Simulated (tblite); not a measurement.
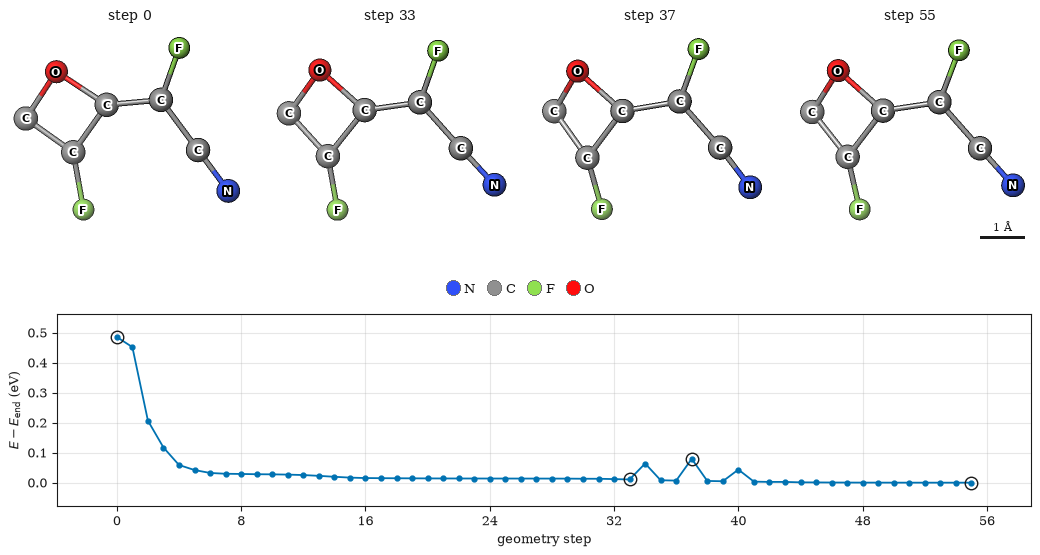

Frames of a relaxation of C₅NOF₂ (multiplicity 2), marked on the history of the run. The picture is a ball-and-stick view, seen at a tilt.

The calculation used GFN2-xTB geometry optimisation, gas phase (tblite 0.8.0). 

Question: Describe the path.

Answer: Over 55 geometry steps the energy falls by 0.486 eV. A C atom moves most after the best rigid fit: 0.26 Å. By element the largest moves are C 0.26 Å, N 0.18 Å, O 0.15 Å, F 0.13 Å. Near-neighbour distances that change, for instance: C–F 1.379 → 1.313 Å, C–N 1.173 → 1.145 Å, C–C 1.439 → 1.415 Å, C–C 1.322 → 1.345 Å. Bond angles that change, for instance: C–C–O 140.5° → 129.6°, C–C–C 91.8° → 83.0°, C–O–C 92.3° → 84.7°. From step 0 to 33: the N atom moves most (0.22 Å), energy −0.475 eV. From step 33 to 37: a C atom moves most (0.23 Å), energy +0.069 eV. From step 37 to 55: a C atom moves most (0.10 Å), energy −0.079 eV.

```tsv
step	E − E(0), eV
0	0.0000
1	-0.0335
2	-0.2789
3	-0.3683
4	-0.4266
5	-0.4434
6	-0.4531
7	-0.4558
8	-0.4564
9	-0.4573
10	-0.4577
12	-0.4601
15	-0.4686
17	-0.4705
19	-0.4711
22	-0.4716
24	-0.4717
27	-0.4718
29	-0.4720
31	-0.4725
34	-0.4216
36	-0.4786
38	-0.4797
41	-0.4820
43	-0.4830
46	-0.4850
48	-0.4853
50	-0.4854
53	-0.4855
55	-0.4855
```

Timing: the GFN2-xTB geometry optimisation behind this (9 atoms in its input) needed 0.26 s (wall time) on one thread of Arm Neoverse V1, with a peak memory of 0.17 GiB. The host was shared with other jobs, which can slow a run.
